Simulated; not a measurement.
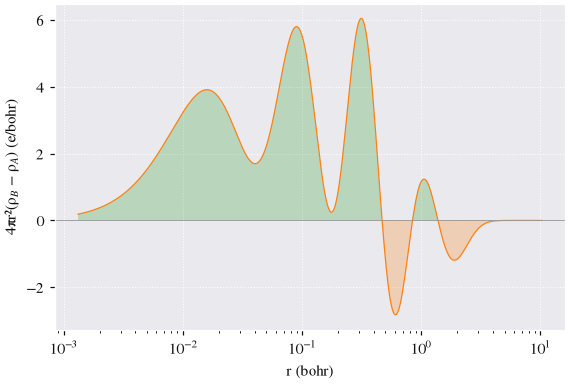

Two nuclei with the same 36 electrons, [Kr], were computed: Sr²⁺; Zr⁴⁺. All numbers are computed, not measured: scalar-relativistic Kohn-Sham, LB94 model potential, spin-unpolarised, spherical densities, finite nucleus (the in-house radial solver).

The plot shows the radial density of run B less that of run A; on the logarithmic r axis, areas aren't charges.

> Assign A and B and describe the change of the density.

A is Sr²⁺; B is Zr⁴⁺. B holds 2.0 electrons more than A where the difference is positive (most at r = 0.32 bohr) and 2.0 electrons fewer where it is negative (most at r = 0.61 bohr), with no net change. The larger nuclear charge draws every shell in.

Timing: of two timed runs behind this, the shorter took 2.2 s of wall time and the longer 2.3 s, on one thread (processor not recorded).
